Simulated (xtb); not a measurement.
Frequency calculation, with input and output: CH$_{6}$AlBO$_{2}$ (part 1 of 2)

- system: CH$_{6}$AlBO$_{2}$, SMILES B[O][AlH][O]C
- method: GFN0-xTB (xtb 6.7.1)

The geometry was optimised with GFN0-xTB.

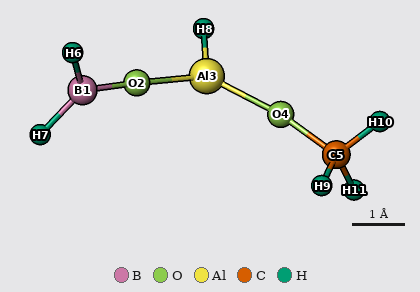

Fig. 1: The structure as given in the input (ball-and-stick view, seen at a tilt; atoms are numbered from 1 in the order of the input). Sticks mark near contacts.

## Input file (geom.xyz)
```
11
CH6AlBO2
B      1.334454     1.683522     1.854205
O      0.813442     0.564756     1.387079
Al     0.140625    -0.799111     0.738465
O     -0.593565    -0.952172    -0.707528
C     -1.148566    -0.747630    -1.985314
H      0.688641     2.449176     2.521161
H      2.480547     1.982148     1.641284
H      0.195845    -2.092133     1.569066
H     -0.979646     0.275970    -2.340330
H     -2.230550    -0.926949    -1.966646
H     -0.701218    -1.437568    -2.711431
```

## File .CHRG
```
0
```

## File .UHF
```
0
```

## File input.inp
```
$thermo
   temp=273.15,323.15,373.15,423.15
$end
```

Hardware: 1 thread of Intel Xeon (Granite Rapids), 192 GiB of memory available, shared host.

Launch command:
```bash
xtb geom.xyz --gfn 0 --hess --input input.inp > run.log
```

## The program's output
```
* xtb version 6.7.1
   ID    Z sym.   atoms
    1    5 B      1
    2    8 O      2, 4
    3   13 Al     3
    4    6 C      5
    5    1 H      6-11

           -------------------------------------------------
          |                Calculation Setup                |
           -------------------------------------------------

          program call               : xtb geom.xyz --gfn 0 --hess --input input.inp
          coordinate file            : geom.xyz
          omp threads                :                     1

           -------------------------------------------------
          |                 G F N 0 - x T B                 |
           -------------------------------------------------

      * Hamiltonian:
        H0-scaling (s, p, d)           2.000000    2.486800    2.270000
        zeta-weighting                 1.000000
      * Dispersion:
        s8                             2.850000
        a1                             0.800000
        a2                             4.600000
        s9                             0.000000
      * Repulsion:
        kExp                           1.500000
        rExp                           1.000000
      * Coulomb:
        alpha                          0.000000
        third order                    atomic
        anisotropic                    false
      * Polar bond correction:
        rad-shift                      0.053700
        strength                      -0.012900
        en-exp                         3.484700
        en-scale                       0.509700

          ...................................................
          :                      SETUP                      :
          :.................................................:
          :  # basis functions                  38          :
          :  # atomic orbitals                  37          :
          :  # shells                           23          :
          :  # electrons                        28          :
          :  electronic temp.          300.0000000     K    :
          :  accuracy                    1.0000000          :
          :  -> integral cutoff          0.2500000E+02      :
          :  -> integral neglect         0.1000000E-07      :
          ...................................................
  Checking positiv definite overlap ...  done.

         #    Occupation            Energy/Eh            Energy/eV
      -------------------------------------------------------------
         1        2.0000           -0.6806128             -18.5204
       ...           ...                  ...                  ...
         8        2.0000           -0.5101856             -13.8829
         9        2.0000           -0.5019824             -13.6596
        10        2.0000           -0.4900955             -13.3362
        11        2.0000           -0.4531133             -12.3298
        12        2.0000           -0.4277651             -11.6401
        13        2.0000           -0.4210847             -11.4583
        14        2.0000           -0.4178075             -11.3691 (HOMO)
        15                         -0.2461281              -6.6975 (LUMO)
        16                         -0.2192347              -5.9657
        17                         -0.1568394              -4.2678
        18                         -0.1464510              -3.9851
        19                         -0.1108697              -3.0169
       ...                                ...                  ...
        37                          1.4696880              39.9922
      -------------------------------------------------------------
                  HL-Gap            0.1716795 Eh            4.6716 eV
             Fermi-level            0.0000000 Eh            0.0000 eV

 EHT (total)                   0 d,  0 h,  0 min,  0.002 sec
 EHT setup                      ...        0 min,  0.000 sec (  2.933%)
 Coordination number            ...        0 min,  0.000 sec (  1.169%)
 EEQ model density              ...        0 min,  0.000 sec (  1.704%)
 D4 Dispersion                  ...        0 min,  0.000 sec (  4.615%)
 Integral evaluation            ...        0 min,  0.001 sec ( 29.171%)
 Cholesky factorization         ...        0 min,  0.000 sec (  1.167%)
 Zeroth order Hamiltonian       ...        0 min,  0.000 sec ( 11.386%)
 Gradient calculation           ...        0 min,  0.001 sec ( 45.411%)

         :::::::::::::::::::::::::::::::::::::::::::::::::::::
         ::                     SUMMARY                     ::
         :::::::::::::::::::::::::::::::::::::::::::::::::::::
         :: total energy             -14.674511110437 Eh    ::
         :: gradient norm              0.000060380891 Eh/a0 ::
         :: HOMO-LUMO gap              4.671636136811 eV    ::
         ::.................................................::
         :: H0 energy                -14.707523096962 Eh    ::
         :: repulsion energy           0.137832192997 Eh    ::
         :: electrostat energy        -0.083116214658 Eh    ::
         :: -> Gsolv                   0.000000000000 Eh    ::
         ::    -> Gsasa                0.000000000000 Eh    ::
         ::    -> Gshift               0.000000000000 Eh    ::
         :: dispersion energy         -0.002160800841 Eh    ::
         :: short-range corr.         -0.019543190972 Eh    ::
         :: add. restraining           0.000000000000 Eh    ::
         :: total charge               0.000000000000 e     ::
         :::::::::::::::::::::::::::::::::::::::::::::::::::::

           -------------------------------------------------
          |                Numerical Hessian                |
           -------------------------------------------------
step length          :   0.00500
SCC accuracy         :   0.30000
Hessian scale factor :   1.00000
frozen atoms in %    :   0.00000    0
RMS gradient         :   0.00006
estimated CPU  time      0.00 min

writing file <hessian>.

 projected vibrational frequencies (cm⁻¹)
eigval :       -0.00    -0.00    -0.00     0.00     0.00     0.00
eigval :       28.37    69.10    69.37   124.82   151.41   187.11
eigval :      200.32   251.80   501.45   551.72   647.54   825.51
eigval :      857.07  1068.07  1074.15  1082.76  1233.01  1244.76
eigval :     1397.66  1461.85  1462.95  1694.51  1984.17  2091.39
eigval :     3034.73  3036.60  3046.42
           -------------------------------------------------
          |                Property Printout                |
           -------------------------------------------------

    * Orbital Energies and Occupations

         #    Occupation            Energy/Eh            Energy/eV
      -------------------------------------------------------------
         1        2.0000           -0.6806128             -18.5204
         2        2.0000           -0.6731417             -18.3171
         3        2.0000           -0.6198886             -16.8680
         4        2.0000           -0.5492345             -14.9454
         5        2.0000           -0.5408416             -14.7170
         6        2.0000           -0.5401884             -14.6993
         7        2.0000           -0.5278199             -14.3627
         8        2.0000           -0.5101856             -13.8829
         9        2.0000           -0.5019824             -13.6596
        10        2.0000           -0.4900955             -13.3362
        11        2.0000           -0.4531133             -12.3298
        12        2.0000           -0.4277651             -11.6401
        13        2.0000           -0.4210847             -11.4583
        14        2.0000           -0.4178075             -11.3691 (HOMO)
        15                         -0.2461281              -6.6975 (LUMO)
        16                         -0.2192347              -5.9657
        17                         -0.1568394              -4.2678
        18                         -0.1464510              -3.9851
        19                         -0.1108697              -3.0169
        20                         -0.1053892              -2.8678
        21                         -0.1028590              -2.7989
        22                         -0.1027695              -2.7965
        23                         -0.0965021              -2.6260
        24                         -0.0878355              -2.3901
        25                         -0.0673693              -1.8332
       ...                                ...                  ...
        37                          1.4696880              39.9922
      -------------------------------------------------------------
                  HL-Gap            0.1716795 Eh            4.6716 eV
             Fermi-level            0.0000000 Eh            0.0000 eV

     #   Z          covCN         q      C6AA      α(0)
     1   5 B        2.668    -0.007    37.067     9.969
     2   8 O        1.523    -0.392    20.651     6.140
     3  13 Al       2.397     0.413   142.963    23.812
     4   8 O        1.585    -0.425    21.222     6.229
     5   6 C        3.635    -0.006    23.494     7.050
     6   1 H        0.925     0.090     1.877     2.142
     7   1 H        0.925     0.090     1.876     2.142
     8   1 H        0.883    -0.001     3.079     2.747
     9   1 H        0.924     0.080     1.977     2.199
    10   1 H        0.924     0.078     1.996     2.209
    11   1 H        0.924     0.078     1.997     2.210

 Mol. C6AA /au·bohr⁶  :       1624.091194
 Mol. C8AA /au·bohr⁸  :      62437.114030
 Mol. α(0) /au        :         66.849372

Wiberg/Mayer (AO) data.
largest (>0.10) Wiberg bond orders for each atom

 ---------------------------------------------------------------------------
     #   Z sym  total        # sym  WBO       # sym  WBO       # sym  WBO
 ---------------------------------------------------------------------------
     1   5 B    3.031 --     2 O    1.252     7 H    0.869     6 H    0.869
     2   8 O    2.346 --     1 B    1.252     3 Al   1.028
     3  13 Al   3.033 --     4 O    1.078     2 O    1.028     8 H    0.873
     4   8 O    2.156 --     3 Al   1.078     5 C    0.992
     5   6 C    3.946 --     4 O    0.992    10 H    0.982    11 H    0.982
                             9 H    0.982
     6   1 H    0.891 --     1 B    0.869
     7   1 H    0.891 --     1 B    0.869
     8   1 H    0.891 --     3 Al   0.873
     9   1 H    0.995 --     5 C    0.982
    10   1 H    0.998 --     5 C    0.982
    11   1 H    0.998 --     5 C    0.982
```

Timing: the xtb run behind this (11 atoms in its input) took 0.13 s of wall time on one thread of Intel Xeon 6975P-C (Granite Rapids). The machine was shared with other jobs, which can slow a run.
